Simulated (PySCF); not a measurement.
# C4H7F: NMR shifts at several levels of theory, part 2 of 2

PySCF 2.14.0. Atoms count from 0. Earlier steps stand in the parts before.

**9. Shielding tensors: wB97X-D/pcSseg-2**

What the job is given:

```
{"job": {"kind": "nmr", "xc": "wB97X-D", "basis": "pcSseg-2", "pop": false}, "charge": 0, "multiplicity": 1}
C      1.871841     0.374227    -0.106455
C      0.806827    -0.393842    -0.325422
C     -0.417889    -0.401444     0.536268
C     -1.662481     0.030387    -0.213566
F     -0.242921     0.431679     1.620722
H      2.739558     0.350174    -0.770187
H      1.902914     1.048039     0.753132
H      0.776319    -1.075451    -1.183863
H     -0.566364    -1.424398     0.933992
H     -1.864686    -0.647340    -1.056110
H     -2.533140     0.021955     0.457573
H     -1.527650     1.047887    -0.609340
```

Method: GIAO wB97X-D/pcSseg-2 NMR shielding, non-relativistic, gas phase.

The log of the run:

```text
coarse grid: 9776 points
cycle   1  E = -256.4173164359  dE =  5.058e-01  |g| = 5.546e-01  |ddm| = 2.176e+00
cycle   2  E = -256.4157339516  dE =  1.582e-03  |g| = 6.332e-01  |ddm| = 5.756e-01
cycle   3  E = -256.4736668798  dE = -5.793e-02  |g| = 5.445e-02  |ddm| = 2.870e-01
cycle   4  E = -256.4741853496  dE = -5.185e-04  |g| = 2.172e-02  |ddm| = 4.382e-02
cycle   5  E = -256.4742977011  dE = -1.124e-04  |g| = 4.457e-03  |ddm| = 2.154e-02
cycle   6  E = -256.4743026802  dE = -4.979e-06  |g| = 1.533e-03  |ddm| = 4.884e-03
final grid: 94040 points
cycle   7  E = -256.4785156523  dE = -1.939e-04  |g| = 8.701e-03  |ddm| = 4.977e-02
cycle   8  E = -256.4785131759  dE =  2.476e-06  |g| = 1.013e-02  |ddm| = 9.150e-03
cycle   9  E = -256.4785278702  dE = -1.469e-05  |g| = 5.434e-04  |ddm| = 4.275e-03
cycle  10  E = -256.4785279192  dE = -4.906e-08  |g| = 3.234e-04  |ddm| = 8.125e-04
cycle  11  E = -256.4785279440  dE = -2.475e-08  |g| = 5.228e-05  |ddm| = 2.735e-04
cycle  12  E = -256.4785279447  dE = -6.893e-10  |g| = 2.563e-05  |ddm| = 9.080e-05
converged SCF energy = -256.4785279447

GIAO shielding tensors (ppm)
atom      isotropic    diamagn.    paramagn.     s11        s22        s33       span
  0 C       60.732     252.494    -191.762    -60.124     66.868    175.450    235.574
  1 C       31.399     257.733    -226.334    -97.874     49.906    142.164    240.038
  2 C       91.891     235.845    -143.954     59.423     75.370    140.880     81.457
  3 C      160.260     243.028     -82.768    145.204    153.544    182.031     36.827
  4 F      387.523     469.660     -82.137    361.976    377.908    422.685     60.709
  5 H       25.909      29.689      -3.780     23.309     25.315     29.103      5.795
  6 H       25.531      31.185      -5.653     22.266     24.212     30.117      7.851
  7 H       25.205      32.056      -6.851     22.982     24.746     27.888      4.905
  8 H       26.367      29.159      -2.792     23.811     25.591     29.700      5.888
  9 H       30.235      29.881       0.354     26.537     28.195     35.974      9.437
 10 H       29.796      28.739       1.057     26.238     27.625     35.527      9.289
 11 H       30.231      30.134       0.097     27.158     28.937     34.598      7.440
```

Wall time 39 s (1 thread of Arm Neoverse V2, shared host); peak memory 1.1 GiB.

Key values: δ C1 153.0, C0 123.7, C2 92.5, C3 24.2, H7 6.15, H6 5.82 ppm.

**10. Shielding tensors: LC-wPBE/pcSseg-2**

Settings changed since step 9:

```diff
@@ -1,2 +1,2 @@
-{"job": {"kind": "nmr", "xc": "wB97X-D", "basis": "pcSseg-2", "pop": false}, "charge": 0, "multiplicity": 1}
+{"job": {"kind": "nmr", "xc": "LC-wPBE", "basis": "pcSseg-2", "pop": false}, "charge": 0, "multiplicity": 1}
 C      1.871841     0.374227    -0.106455
```

With the program's defaults for keys left out, this is: GIAO LC-wPBE/pcSseg-2 NMR shielding, non-relativistic, gas phase.

The log of the run:

```text
coarse grid: 9776 points
cycle   1  E = -256.3406829299  dE =  5.873e-01  |g| = 5.645e-01  |ddm| = 2.159e+00
cycle   2  E = -256.3479515285  dE = -7.269e-03  |g| = 6.163e-01  |ddm| = 5.449e-01
cycle   3  E = -256.4011775870  dE = -5.323e-02  |g| = 5.063e-02  |ddm| = 2.653e-01
cycle   4  E = -256.4016866623  dE = -5.091e-04  |g| = 2.006e-02  |ddm| = 4.427e-02
cycle   5  E = -256.4017833725  dE = -9.671e-05  |g| = 4.490e-03  |ddm| = 2.166e-02
cycle   6  E = -256.4017886757  dE = -5.303e-06  |g| = 8.321e-04  |ddm| = 4.654e-03
final grid: 94040 points
cycle   7  E = -256.4047933169  dE = -1.312e-04  |g| = 8.325e-03  |ddm| = 4.084e-02
cycle   8  E = -256.4047934302  dE = -1.134e-07  |g| = 9.125e-03  |ddm| = 7.225e-03
cycle   9  E = -256.4048046275  dE = -1.120e-05  |g| = 5.595e-04  |ddm| = 3.536e-03
cycle  10  E = -256.4048046864  dE = -5.895e-08  |g| = 2.604e-04  |ddm| = 7.049e-04
cycle  11  E = -256.4048047025  dE = -1.605e-08  |g| = 3.993e-05  |ddm| = 1.941e-04
cycle  12  E = -256.4048047030  dE = -4.925e-10  |g| = 2.203e-05  |ddm| = 6.184e-05
converged SCF energy = -256.4048047030

GIAO shielding tensors (ppm)
atom      isotropic    diamagn.    paramagn.     s11        s22        s33       span
  0 C       59.581     251.929    -192.348    -67.823     66.595    179.970    247.793
  1 C       31.800     256.817    -225.016   -103.110     51.462    147.049    250.159
  2 C       95.512     234.190    -138.678     61.904     77.417    147.215     85.311
  3 C      164.409     241.555     -77.146    148.926    158.524    185.776     36.851
  4 F      394.470     469.166     -74.697    366.566    387.985    428.858     62.292
  5 H       25.740      29.822      -4.082     23.042     25.148     29.030      5.988
  6 H       25.364      31.126      -5.762     21.974     24.018     30.100      8.125
  7 H       25.095      31.887      -6.792     22.876     24.596     27.814      4.938
  8 H       26.346      29.168      -2.822     23.651     25.543     29.844      6.194
  9 H       30.202      29.827       0.375     26.337     28.042     36.226      9.889
 10 H       29.752      28.891       0.861     26.064     27.507     35.685      9.620
 11 H       30.158      29.973       0.185     26.896     28.812     34.767      7.871
```

It took 47 s on 1 thread of Arm Neoverse V2, shared host; peak memory 1.1 GiB.

Key values: δ C1 156.5, C0 128.7, C2 92.8, C3 23.9, H7 6.22, H6 5.95 ppm.

**11. Shielding tensors: PBE0/STO-3G**

Settings changed since step 10:

```diff
@@ -1,2 +1,2 @@
-{"job": {"kind": "nmr", "xc": "LC-wPBE", "basis": "pcSseg-2", "pop": false}, "charge": 0, "multiplicity": 1}
+{"job": {"kind": "nmr", "xc": "PBE0", "basis": "STO-3G", "pop": true}, "charge": 0, "multiplicity": 1}
 C      1.871841     0.374227    -0.106455
```

Level: GIAO PBE0/STO-3G NMR shielding, non-relativistic, gas phase.

The log of the run:

```text
coarse grid: 9776 points
cycle   1  E = -252.8145000936  dE =  4.630e-01  |g| = 3.841e-01  |ddm| = 4.203e+00
cycle   2  E = -252.8224172079  dE = -7.917e-03  |g| = 4.017e-01  |ddm| = 1.090e+00
cycle   3  E = -252.8690769906  dE = -4.666e-02  |g| = 7.836e-02  |ddm| = 5.454e-01
cycle   4  E = -252.8707904809  dE = -1.713e-03  |g| = 2.590e-02  |ddm| = 1.197e-01
cycle   5  E = -252.8709884734  dE = -1.980e-04  |g| = 4.435e-03  |ddm| = 3.461e-02
cycle   6  E = -252.8709948224  dE = -6.349e-06  |g| = 4.718e-04  |ddm| = 6.414e-03
final grid: 94040 points
cycle   7  E = -252.8459109010  dE = -7.048e-06  |g| = 3.657e-03  |ddm| = 1.236e-02
cycle   8  E = -252.8459114862  dE = -5.852e-07  |g| = 3.447e-03  |ddm| = 9.163e-03
cycle   9  E = -252.8459149831  dE = -3.497e-06  |g| = 7.424e-04  |ddm| = 4.717e-03
cycle  10  E = -252.8459151496  dE = -1.666e-07  |g| = 9.360e-05  |ddm| = 9.331e-04
cycle  11  E = -252.8459151523  dE = -2.708e-09  |g| = 1.082e-05  |ddm| = 1.309e-04
cycle  12  E = -252.8459151524  dE = -3.956e-11  |g| = 2.795e-06  |ddm| = 1.989e-05
converged SCF energy = -252.8459151524

GIAO shielding tensors (ppm)
atom      isotropic    diamagn.    paramagn.     s11        s22        s33       span
  0 C      131.043     253.554    -122.511     38.311    136.714    218.104    179.793
  1 C      121.869     253.819    -131.950     30.383    128.139    207.086    176.703
  2 C      170.897     247.323     -76.426    148.790    158.634    205.268     56.477
  3 C      215.009     244.992     -29.983    207.523    209.118    228.385     20.862
  4 F      441.171     455.573     -14.402    409.419    451.884    462.211     52.792
  5 H       27.334      30.049      -2.715     24.604     26.189     31.208      6.604
  6 H       27.259      31.490      -4.231     24.239     25.081     32.457      8.218
  7 H       27.276      32.007      -4.731     25.024     27.545     29.258      4.234
  8 H       30.164      30.481      -0.317     26.561     27.535     36.395      9.834
  9 H       31.726      30.290       1.437     26.731     29.134     39.313     12.581
 10 H       31.465      29.363       2.102     26.449     28.479     39.468     13.019
 11 H       31.780      30.746       1.033     26.999     29.562     38.778     11.779
```

Run time: 2.3 s. Hardware: 1 thread of Arm Neoverse V2, shared host; peak memory 0.32 GiB.

In short: δ C1 112.8, C0 103.6, C2 63.8, C3 19.7, H6 5.35, H7 5.33 ppm.

**12. NMR shieldings: PBE0/6-31G**

Settings changed since step 11:

```diff
@@ -1,2 +1,2 @@
-{"job": {"kind": "nmr", "xc": "PBE0", "basis": "STO-3G", "pop": true}, "charge": 0, "multiplicity": 1}
+{"job": {"kind": "nmr", "xc": "PBE0", "basis": "6-31G", "pop": true}, "charge": 0, "multiplicity": 1}
 C      1.871841     0.374227    -0.106455
```

Level: GIAO PBE0/6-31G NMR shielding, non-relativistic, gas phase.

The log of the run:

```text
coarse grid: 9776 points
cycle   1  E = -256.0732523930  dE =  4.499e-01  |g| = 5.268e-01  |ddm| = 2.952e+00
cycle   2  E = -256.0387879876  dE =  3.446e-02  |g| = 7.130e-01  |ddm| = 1.153e+00
cycle   3  E = -256.1304963373  dE = -9.171e-02  |g| = 8.016e-02  |ddm| = 6.813e-01
cycle   4  E = -256.1320002110  dE = -1.504e-03  |g| = 2.363e-02  |ddm| = 9.605e-02
cycle   5  E = -256.1321169835  dE = -1.168e-04  |g| = 1.142e-02  |ddm| = 2.891e-02
cycle   6  E = -256.1321504566  dE = -3.347e-05  |g| = 7.669e-04  |ddm| = 1.031e-02
cycle   7  E = -256.1321505673  dE = -1.107e-07  |g| = 3.914e-04  |ddm| = 1.111e-03
final grid: 94040 points
cycle   8  E = -256.1041578273  dE = -1.456e-05  |g| = 7.128e-03  |ddm| = 1.590e-02
cycle   9  E = -256.1041525174  dE =  5.310e-06  |g| = 9.069e-03  |ddm| = 1.500e-02
cycle  10  E = -256.1041700788  dE = -1.756e-05  |g| = 1.130e-03  |ddm| = 8.334e-03
cycle  11  E = -256.1041703472  dE = -2.683e-07  |g| = 1.679e-04  |ddm| = 1.083e-03
cycle  12  E = -256.1041703528  dE = -5.649e-09  |g| = 9.199e-05  |ddm| = 2.321e-04
cycle  13  E = -256.1041703550  dE = -2.134e-09  |g| = 8.948e-06  |ddm| = 8.527e-05
cycle  14  E = -256.1041703550  dE = -1.842e-11  |g| = 2.624e-06  |ddm| = 1.151e-05
converged SCF energy = -256.1041703550

GIAO shielding tensors (ppm)
atom      isotropic    diamagn.    paramagn.     s11        s22        s33       span
  0 C       86.439     256.610    -170.171    -17.839     88.358    188.798    206.637
  1 C       64.483     255.637    -191.154    -45.174     78.337    160.286    205.459
  2 C      115.456     238.492    -123.037     85.608    101.075    159.684     74.076
  3 C      176.720     248.590     -71.871    161.157    172.062    196.940     35.782
  4 F      399.089     473.419     -74.330    379.781    389.370    428.117     48.337
  5 H       27.003      29.369      -2.366     24.241     26.737     30.030      5.789
  6 H       26.463      30.998      -4.535     23.572     24.962     30.856      7.284
  7 H       26.418      30.342      -3.924     24.776     25.858     28.622      3.846
  8 H       27.445      28.902      -1.458     24.646     26.351     31.337      6.691
  9 H       31.464      29.669       1.795     27.631     29.615     37.145      9.513
 10 H       30.923      29.471       1.452     27.188     28.683     36.897      9.709
 11 H       31.162      29.522       1.640     27.862     29.773     35.852      7.990
```

It took 4.3 s on 1 thread of Arm Neoverse V2, shared host; peak memory 0.4 GiB.

Key values: δ C1 135.1, C0 113.1, C2 84.1, C3 22.8, H7 6.19, H6 6.15 ppm.

**13. Run by run: NMR shifts**

Shifts (ppm) of some atoms, chosen among heavy atoms and hydrogens apart, with basis size and wall time:

```
               run     C1     C0    C2    C3    H7    H8      F4  functions   time
     PBE0/pcSseg-2  152.0  122.2  92.9  23.7  6.18  5.09  -207.5        278   32 s
 mPW1PW91/pcSseg-2  151.9  122.3  92.9  23.7  6.15  5.07  -206.9        278   32 s
     WP04/pcSseg-2  148.5  122.1  96.2  24.4  5.75  4.96  -204.4        278   33 s
    B97-2/pcSseg-2  148.6  119.4  92.3  23.8  6.12  5.08  -206.0        278   32 s
BHandHLYP/pcSseg-2  152.0  123.1  90.0  24.2  6.04  4.90  -193.7        278   31 s
CAM-B3LYP/pcSseg-2  154.9  124.2  93.8  24.4  6.15  5.04  -200.4        278   41 s
  wB97X-D/pcSseg-2  153.0  123.7  92.5  24.2  6.15  4.99  -201.1        278   39 s
  LC-wPBE/pcSseg-2  156.5  128.7  92.8  23.9  6.22  4.97  -190.8        278   47 s
       PBE0/STO-3G  112.8  103.6  63.8  19.7  5.33  2.44  -136.8         32  2.3 s
        PBE0/6-31G  135.1  113.1  84.1  22.8  6.19  5.17  -221.7         59  4.3 s
```

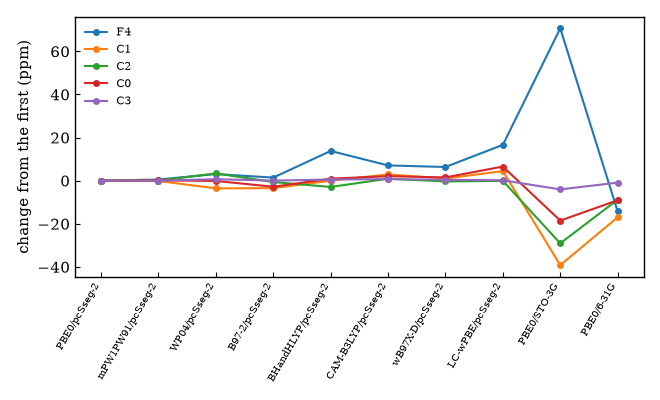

How five of the tabulated atoms move from run to run.

**14. What came out**

The summary covers parts 1 to 2.

```
                                                              quantity                                             value
                                                           point group                                                C1
                                  rotational constants (main isotopes)                              8.13, 4.08, 3.07 GHz
                                13C shifts against TMS (PBE0/pcSseg-2)                      152.0, 122.2, 92.9, 23.7 ppm
1H shifts against TMS (PBE0/pcSseg-2, means over atoms taken as alike)                  6.18, 5.78, 5.43, 5.09, 1.25 ppm
                              19F shifts against CFCl3 (PBE0/pcSseg-2)                                        -207.5 ppm
                                              range of the shift of F4                              -221.7 to -136.8 ppm
                                         property runs in this session  10, of which 0 failed and 1 gave unsound results
```

**Reading.** Single values in the summary come from the first run of each kind that ended normally (PBE0/pcSseg-2), which need not be the best level. The optimisation took 5 steps and gained 0.105 eV; among the close pairs (by a distance rule), C0–H5 changed most, from 1.059 to 1.093 Å. C1 (alkene CH) lies farthest downfield among carbon, at 152.0 ppm; the olefinic region. H7 (hydrogen on an alkene CH) lies farthest downfield among hydrogen, at 6.18 ppm; attached to an sp2 carbon and in the plane of the double bond. In ppm, F4 moves most: its shift spreads over 85.0 ppm, from -221.7 (PBE0/6-31G) to -136.8 (PBE0/STO-3G). A minimal basis is unusable for shieldings, so that end is no result.
